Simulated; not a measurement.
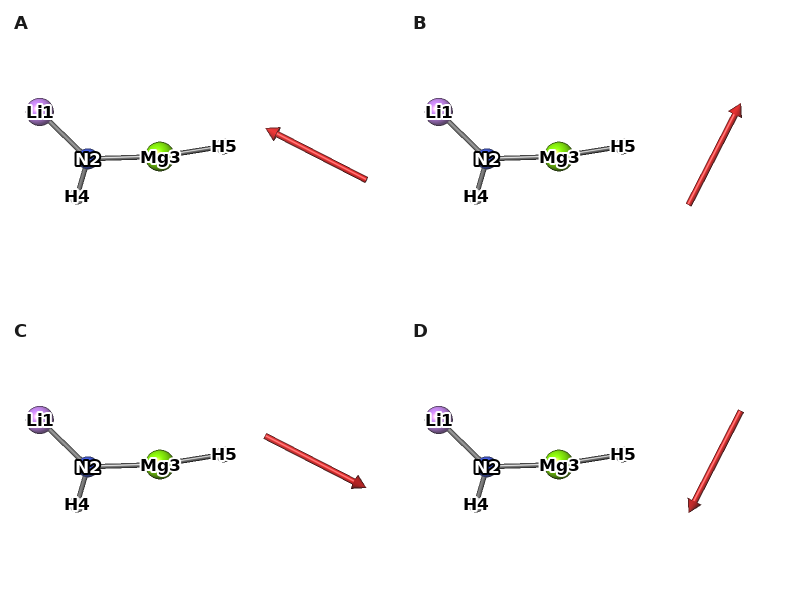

The same molecule four times, each with an arrow. Computed geometry: PBE-D4/def2-SVP optimisation. No frequency run is at hand to confirm it as a minimum. Properties computed with RKS PBE-D4/def2-SVP.

Which arrow points along the dipole moment, from the negative to the positive end?

Answer. A. The dipole moment is 5.68 D; it points from the side of H5 to the side of Li1 (the outermost atoms at the two ends).

The run behind this (5 atoms in its input) took 28 s of wall time on 2 threads of Arm Neoverse V1. The host was shared, so the time is rough. The program was a development build.
